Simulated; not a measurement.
**Run report: SiH₃F (charge −1), geometry relaxation**

- system: SiH₃F, charge −1, multiplicity 2
- method: PBE0/def2-SVP, UKS

The geometry comes from this level: PBE0-D4/def2-TZVP. Figures and captions count atoms from 1; the log counts them from 0 in places.

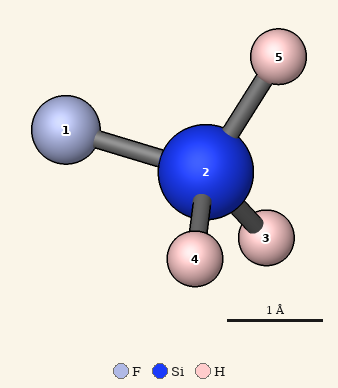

The structure as given in the input (ball-and-stick view, seen at a tilt; atoms are numbered from 1 in the order of the input). Bond lengths as drawn: F–Si 1.60 Å and H–Si 1.48 Å.

Input file:
```yaml
crystal:
  periodic: [false, false, false]
  atoms:
    - {symbol: F, position_ang: [-1.274600, 0.162800, 0.858000]}
    - {symbol: Si, position_ang: [0.043300, -0.019300, -0.030700]}
    - {symbol: H, position_ang: [-0.367800, -0.192600, -1.443700]}
    - {symbol: H, position_ang: [0.768600, -1.217900, 0.451600]}
    - {symbol: H, position_ang: [0.880500, 1.193400, 0.123400]}
basis:
  gaussian:
    orbitals: def2-SVP
total_charge: -1
magnetization:
  spin_polarized: true
  initial_magnetization: 1
hamiltonian:
  xc: pbe0
relax: {}
```

Run as:
```bash
dft run input.yaml --threads 1 --pin off --max-ram 3480MiB --events-out events.jsonl --progress --plain --runs-dir runs
```

Log:
```
The last accepted step is kept in runs//last_step.txt (removed where the run ends without a failure and the disk answers)
Functional definition: PBE0
  name "PBE0"
  parameter a = 0.25
  parameter kappa = 0.804
  parameter beta = 0.06672455060314922
  exchange = (1 - a)*pbe_x(kappa = kappa, mu = beta*pi^2/3) + a*exact_x
  correlation = pbe_c(beta = beta)
475 factors; integrals over basis functions are off by at most 3.5e-4 eV
mean field evaluation 1: about -10627.6114 eV, gradient 2.9e1 eV
mean field evaluation 2: about -10625.9545 eV, gradient 4.0e1 eV
mean field evaluation 4: about -10631.2112 eV, gradient 4.9e-1 eV
mean field evaluation 8: about -10631.2203 eV, gradient 1.9e-2 eV
mean field -10631.22035442 eV, -390.6901419248 hartree, gradient 2.9e-5 eV, S^2 0.752553; 0 other end points of the search recorded, 0 dependent functions left out
the calculation of the forces begins
reference -10631.22037770 eV, -390.6901427806 hartree; 14, 13 occupied and 33, 34 virtual orbitals, 475 factors
relax step   1: F+E_penalty+E_count = -10631.22035442 eV  Δ(F+E_penalty+E_count) = +0.000e0 eV  max|allowed force component| = 3.431e0 eV/Å  Δτ_max = 0.0000 Å  (26 SCF iters, accepted)
these checks for a lower state are left out or cut short: starts, cluster_reference, orbital_swaps, neighbouring_geometries, increment
475 factors; integrals over basis functions are off by at most 3.5e-4 eV
mean field evaluation 16: about -10631.4500 eV, gradient 3.0e0 eV
mean field -10631.60260447 eV, -390.7041893551 hartree, gradient 1.1e-5 eV, S^2 0.751462; 0 other end points of the search recorded, 0 dependent functions left out
the calculation of the forces begins
reference -10631.60262754 eV, -390.7041902030 hartree; 14, 13 occupied and 33, 34 virtual orbitals, 475 factors
relax step   2: F+E_penalty+E_count = -10631.60260447 eV  Δ(F+E_penalty+E_count) = -3.823e-1 eV  max|allowed force component| = 2.928e0 eV/Å  Δτ_max = 0.0829 Å  (30 SCF iters, accepted)
these checks for a lower state are left out or cut short: starts, cluster_reference, orbital_swaps, neighbouring_geometries, increment
475 factors; integrals over basis functions are off by at most 3.5e-4 eV
mean field -10632.04918994 eV, -390.7206010687 hartree, gradient 2.7e-5 eV, S^2 0.751392; 0 other end points of the search recorded, 0 dependent functions left out
the calculation of the forces begins
reference -10632.04921294 eV, -390.7206019138 hartree; 14, 13 occupied and 33, 34 virtual orbitals, 475 factors
relax step   3: F+E_penalty+E_count = -10632.04918994 eV  Δ(F+E_penalty+E_count) = -4.466e-1 eV  max|allowed force component| = 1.544e0 eV/Å  Δτ_max = 0.1428 Å  (29 SCF iters, accepted)
these checks for a lower state are left out or cut short: starts, cluster_reference, orbital_swaps, neighbouring_geometries, increment
475 factors; integrals over basis functions are off by at most 3.3e-4 eV
mean field evaluation 32: about -10631.9399 eV, gradient 2.3e-1 eV
mean field -10631.94128514 eV, -390.7166356403 hartree, gradient 1.6e-5 eV, S^2 0.752490; 0 other end points of the search recorded, 0 dependent functions left out
the calculation of the forces begins
reference -10631.94130849 eV, -390.7166364984 hartree; 14, 13 occupied and 33, 34 virtual orbitals, 475 factors
relax step   4: F+E_penalty+E_count = -10631.94128514 eV  Δ(F+E_penalty+E_count) = +1.079e-1 eV  max|allowed force component| = 1.513e0 eV/Å  Δτ_max = 0.0974 Å  (29 SCF iters, rejected (line search))
these checks for a lower state are left out or cut short: starts, cluster_reference, orbital_swaps, neighbouring_geometries, increment
475 factors; integrals over basis functions are off by at most 3.5e-4 eV
mean field -10632.12030727 eV, -390.7232145821 hartree, gradient 1.5e-5 eV, S^2 0.751566; 0 other end points of the search recorded, 0 dependent functions left out
the calculation of the forces begins
reference -10632.12033021 eV, -390.7232154251 hartree; 14, 13 occupied and 33, 34 virtual orbitals, 475 factors
relax step   5: F+E_penalty+E_count = -10632.12030727 eV  Δ(F+E_penalty+E_count) = -7.112e-2 eV  max|allowed force component| = 2.957e-1 eV/Å  Δτ_max = 0.0474 Å  (28 SCF iters, accepted)
these checks for a lower state are left out or cut short: starts, cluster_reference, orbital_swaps, neighbouring_geometries, increment
475 factors; integrals over basis functions are off by at most 3.5e-4 eV
mean field -10632.12559342 eV, -390.7234088445 hartree, gradient 4.8e-6 eV, S^2 0.751740; 0 other end points of the search recorded, 0 dependent functions left out
the calculation of the forces begins
reference -10632.12561634 eV, -390.7234096870 hartree; 14, 13 occupied and 33, 34 virtual orbitals, 475 factors
relax step   6: F+E_penalty+E_count = -10632.12559342 eV  Δ(F+E_penalty+E_count) = -5.286e-3 eV  max|allowed force component| = 1.778e-2 eV/Å  Δτ_max = 0.0179 Å  (29 SCF iters, accepted)
these checks for a lower state are left out or cut short: starts, cluster_reference, orbital_swaps, neighbouring_geometries, increment
475 factors; integrals over basis functions are off by at most 3.5e-4 eV
mean field -10632.12562645 eV, -390.7234100586 hartree, gradient 3.3e-5 eV, S^2 0.751725; 0 other end points of the search recorded, 0 dependent functions left out
the calculation of the forces begins
reference -10632.12564938 eV, -390.7234109012 hartree; 14, 13 occupied and 33, 34 virtual orbitals, 475 factors
relax step   7: F+E_penalty+E_count = -10632.12562645 eV  Δ(F+E_penalty+E_count) = -3.304e-5 eV  max|allowed force component| = 1.615e-3 eV/Å  Δτ_max = 0.0016 Å  (21 SCF iters, accepted)
475 factors; integrals over basis functions are off by at most 3.5e-4 eV
mean field evaluation 64: about -10632.1256 eV, gradient 5.9e-3 eV
```

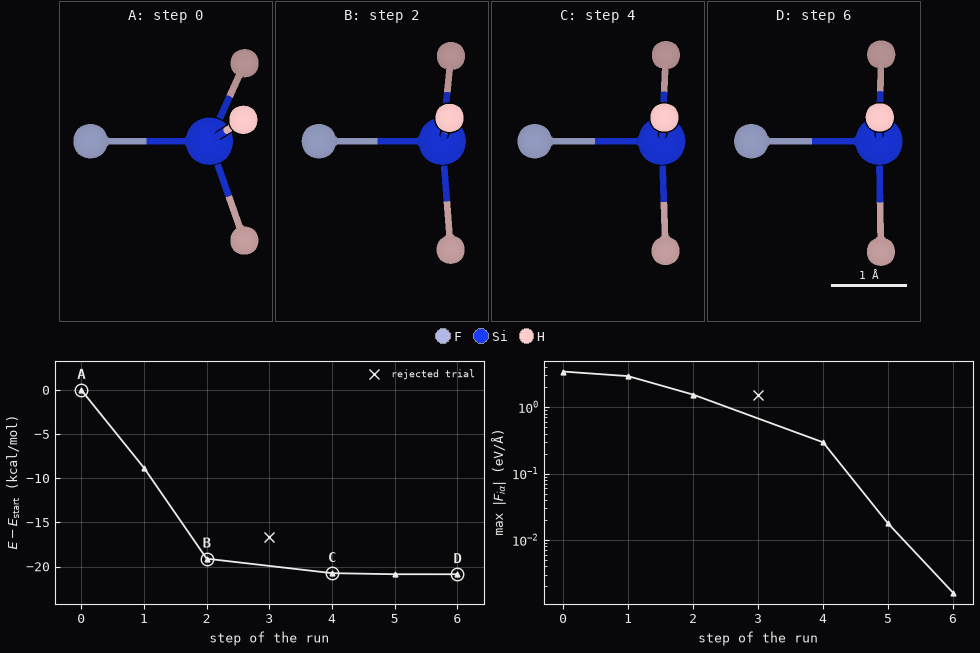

Frames of the relaxation (ball-and-stick view, seen on its broad side) above the curves, on which the letters mark them (the first geometry is step 0 here and step 1 in the log).

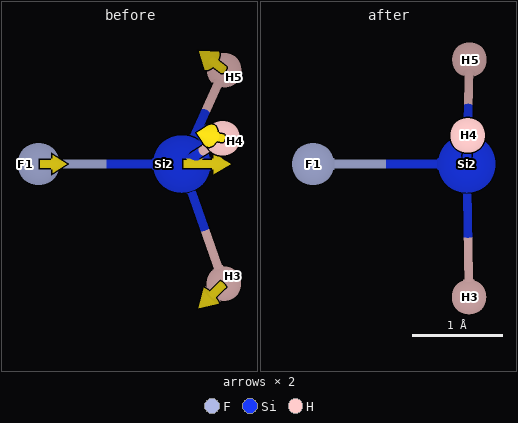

Before (left) and after (right) the relaxation, at one scale (ball-and-stick view, seen on its broad side). The yellow arrows give the displacements, magnified 2 times. After 6 geometry steps the energy has fallen by 20.9 kcal/mol. Largest force component: 3.4 eV/Å at the start, 0.0016 eV/Å at the end. The line search rejected the trial step at point 3 (counted from 0) and went back. The atom that moves furthest after the best rigid fit is Si2 (0.29 Å). By element the largest moves are Si 0.29 Å, H 0.22 Å, F 0.17 Å. Among the contacts that change: F1–Si2 1.600 → 1.717 Å, Si2–H3 1.482 → 1.564 Å. Among the angles that change: F1–Si2–H3 108.3° → 90.8°, H3–Si2–H4 110.6° → 120.0°. (Atoms are counted from 1 in the order of the input.)

```
mean field -10632.12562645 eV, -390.7234100586 hartree, gradient 3.3e-5 eV, S^2 0.751725; 1 other end points of the search recorded, 0 dependent functions left out
the calculation of the forces begins
reference -10632.12564938 eV, -390.7234109012 hartree; 14, 13 occupied and 33, 34 virtual orbitals, 475 factors
Total energy: -10632.12564938 eV, -390.7234109012 hartree
Atom 0 at    -1.132334     0.143136     0.762071 Å, force    -0.001615     0.000240     0.001120 eV/Å
Atom 1 at     0.282340    -0.052357    -0.191930 Å, force     0.000875    -0.000202    -0.000596 eV/Å
Atom 2 at    -0.583911    -0.188458    -1.487198 Å, force     0.000449    -0.000000     0.000089 eV/Å
Atom 3 at     0.679743    -1.328657     0.620335 Å, force     0.000154     0.000194    -0.000349 eV/Å
Atom 4 at     0.804163     1.352735     0.255322 Å, force     0.000136    -0.000232    -0.000263 eV/Å
Dipole moment:    -0.189599     0.026209     0.127864 e Å
```

Trajectory as extended XYZ (Å, eV, eV/Å), 7 frames, from step=1 to step=7:
```
5
Properties=species:S:1:pos:R:3:forces:R:3 step=1 energy=-10631.22035
F    -1.2746    0.1628    0.8580   -2.5776   0.3561   1.7381
Si    0.0433   -0.0193   -0.0307    3.4313  -0.4746  -2.3157
H    -0.3678   -0.1926   -1.4437   -0.6281  -0.0124  -0.3056
H     0.7686   -1.2179    0.4516   -0.1370  -0.4561   0.5127
H     0.8805    1.1934    0.1234   -0.0886   0.5869   0.3706
5
Properties=species:S:1:pos:R:3:forces:R:3 step=2 energy=-10631.60260
F    -1.2364    0.1575    0.8322   -1.3685   0.1891   0.9230
Si    0.1115   -0.0287   -0.0767    2.9281  -0.4048  -1.9754
H    -0.4381   -0.1929   -1.4702   -0.7814   0.0323  -0.0290
H     0.7481   -1.2631    0.5080   -0.4075  -0.3053   0.5947
H     0.8648    1.2536    0.1654   -0.3706   0.4886   0.4867
5
Properties=species:S:1:pos:R:3:forces:R:3 step=3 energy=-10632.04919
F    -1.1369    0.1438    0.7651   -1.0306   0.1425   0.6951
Si    0.2291   -0.0450   -0.1561    1.5435  -0.2134  -1.0412
H    -0.5486   -0.1887   -1.4769   -0.3483  -0.0032  -0.1421
H     0.6921   -1.3081    0.5924   -0.0948  -0.2321   0.2808
H     0.8143    1.3244    0.2340   -0.0699   0.3062   0.2075
5
Properties=species:S:1:pos:R:3:forces:R:3 step=4 energy=-10631.94129 accepted=F
F    -1.2011    0.1527    0.8085    1.5132  -0.2095  -1.0212
Si    0.2949   -0.0541   -0.2005   -1.0991   0.1526   0.7427
H    -0.6041   -0.1970   -1.5565    0.2909   0.0839   0.7163
H     0.7152   -1.3874    0.6440   -0.3224   0.6374  -0.3074
H     0.8451    1.4121    0.2630   -0.3826  -0.6644  -0.1303
5
Properties=species:S:1:pos:R:3:forces:R:3 step=5 energy=-10632.12031
F    -1.1394    0.1441    0.7668   -0.1212   0.0168   0.0819
Si    0.2682   -0.0504   -0.1824    0.2957  -0.0409  -0.1995
H    -0.5705   -0.1885   -1.4827   -0.1231  -0.0018  -0.0552
H     0.6841   -1.3204    0.6097   -0.0302  -0.0857   0.0998
H     0.8076    1.3416    0.2473   -0.0211   0.1116   0.0730
5
Properties=species:S:1:pos:R:3:forces:R:3 step=6 energy=-10632.12559
F    -1.1310    0.1430    0.7612   -0.0178   0.0024   0.0120
Si    0.2829   -0.0524   -0.1923    0.0036  -0.0005  -0.0024
H    -0.5850   -0.1884   -1.4875    0.0087  -0.0001   0.0025
H     0.6793   -1.3293    0.6212    0.0030   0.0050  -0.0069
H     0.8038    1.3536    0.2560    0.0025  -0.0069  -0.0053
5
Properties=species:S:1:pos:R:3:forces:R:3 step=7 energy=-10632.12563
F    -1.1323    0.1431    0.7621   -0.0016   0.0002   0.0011
Si    0.2823   -0.0524   -0.1919    0.0009  -0.0002  -0.0006
H    -0.5839   -0.1885   -1.4872    0.0004   0.0000   0.0001
H     0.6797   -1.3287    0.6203    0.0002   0.0002  -0.0003
H     0.8042    1.3527    0.2553    0.0001  -0.0002  -0.0003
```

Key numbers:

| quantity | value |
| --- | --- |
| outcome | converged |
| total energy | −390.723411 hartree |
| basis functions | 47 |
| largest force | 0.002 eV/Å |
| ⟨S²⟩ | 0.752 |
| SCF solution under orbital rotations | stable |
| hardware | 1 thread of Arm Neoverse V2, 24 GiB of memory available, shared host |
| wall time | 9.6 s |
| peak memory | 0.11 GiB |
